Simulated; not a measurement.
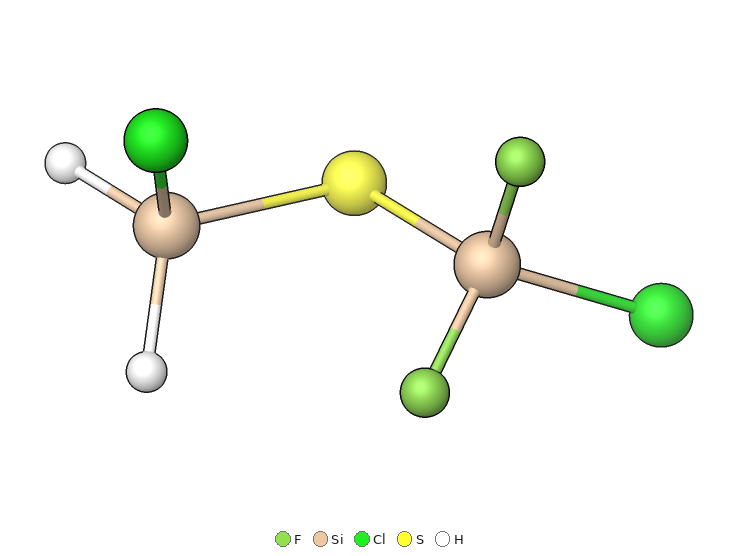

The picture shows a molecular structure as a ball-and-stick model. Every bond is drawn as one stick, whatever its order.

Computed geometry: PBE0-D4/def2-TZVP optimisation. No frequency run is at hand to confirm it as a minimum.

Identify the structure.

It has 9 atoms: 2 chlorine, 2 fluorine, 2 hydrogen, 1 sulfur and 2 silicon (Cl2F2H2SSi2). SMILES: `F[Si](F)(Cl)S[SiH2]Cl`. It has no ring. Among its groups: Si–H bond. The point group is C1. Coordination: 2 Si tetrahedral; 1 S bent.

The PBE0-D4/def2-TZVP relaxation behind this (9 atoms in its input) took 48 s of wall time on one NVIDIA H100 GPU, with 2 threads of AMD EPYC 7R13. The host and GPU were shared, and the program was a development build.
